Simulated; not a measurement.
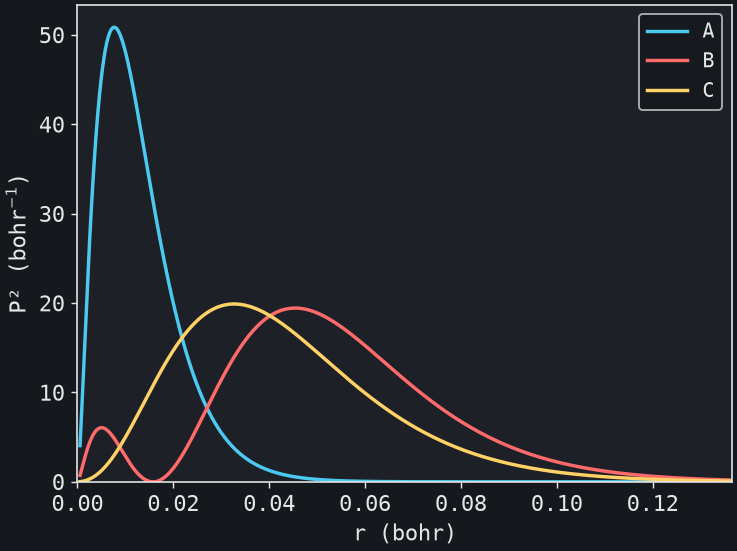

The Am⁸⁸⁺ ion; electrons: [He] 2s2 2p3 (2p1/2: 2, 2p3/2: 1). All numbers are computed, not measured: Dirac Kohn-Sham, LDA (Slater exchange, Perdew-Wang correlation), spin-unpolarised, spherical densities, finite nucleus (the in-house radial solver).

```
Z 95
configuration [He] 2s2 2p3 3s0 3p0
relativity Dirac
functional lda,pw
spin unpolarised
j_filling energy
nucleus finite rms 5.9048 fm
c 137.035999084
```

The plot shows the radial probability densities P² (large components) of 2s, 1s and 2p1/2.

**Which curve belongs to which orbital?**

A is 1s; B is 2s; C is 2p1/2. 1s: outer maximum at 0.00766 bohr, ⟨r⟩ = 0.0130 bohr, 0 nodes, eigenvalue −136.0 keV; 2p1/2: outer maximum at 0.0320 bohr, ⟨r⟩ = 0.0421 bohr, 0 nodes, eigenvalue −33.06 keV; 2s: outer maximum at 0.0456 bohr, ⟨r⟩ = 0.0525 bohr, 1 node, eigenvalue −33.55 keV.

The run behind this took 0.04 s of wall time on one thread (processor not recorded).
